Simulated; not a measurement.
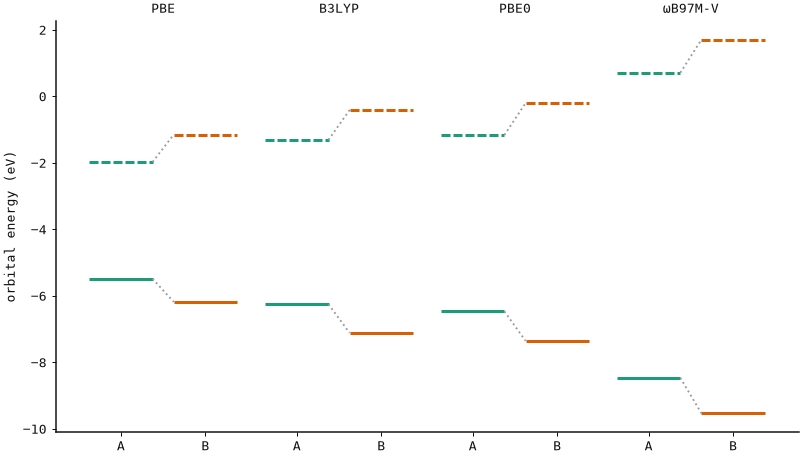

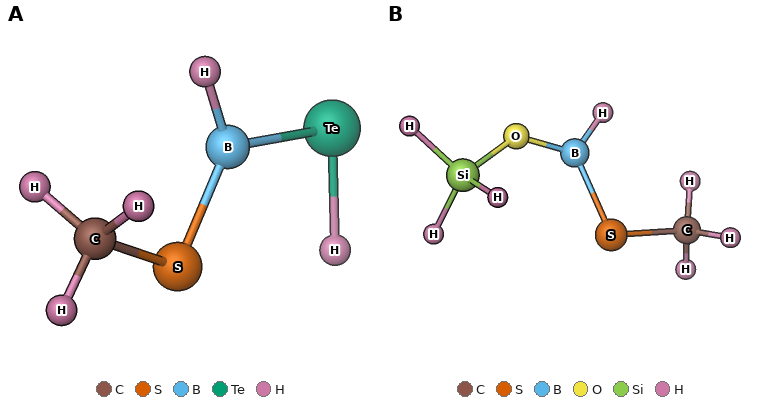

One change: A, CH₅BSTe (SMILES CSB[TeH]), becomes B, CH₇BOSSi (SMILES CSBO[SiH3]). TeH on B is replaced by SiH₃O (bound through O). HOMO (solid) and LUMO (dashed) computed in def2-TZVPP at PBE0-D4/def2-TZVP geometries, both minima by their frequencies, gas phase. Empty levels above zero depend strongly on the basis.

Q: What does the change do to HOMO and LUMO?

A: PBE: the HOMO falls by 0.69 eV, the LUMO rises by 0.82 eV, and the separation goes from 3.52 to 5.03 eV. B3LYP: the HOMO falls by 0.86 eV, the LUMO rises by 0.90 eV, and the separation goes from 4.94 to 6.71 eV. PBE0: the HOMO falls by 0.88 eV, the LUMO rises by 0.96 eV, and the separation goes from 5.31 to 7.15 eV. ωB97M-V: the HOMO falls by 1.07 eV, the LUMO rises by 1.00 eV, and the separation goes from 9.17 to 11.24 eV.

Q: Do the functionals agree on the effect?

A: They agree on the direction for both levels; the HOMO shift lies between −1.07 and −0.69 eV and the LUMO shift between 0.82 and 1.00 eV, while the separations themselves differ by up to 6.2 eV between functionals.

Note: core potentials past krypton; spin-orbit coupling is left out, and with Te it can shift these values; one conformer of each flexible molecule.
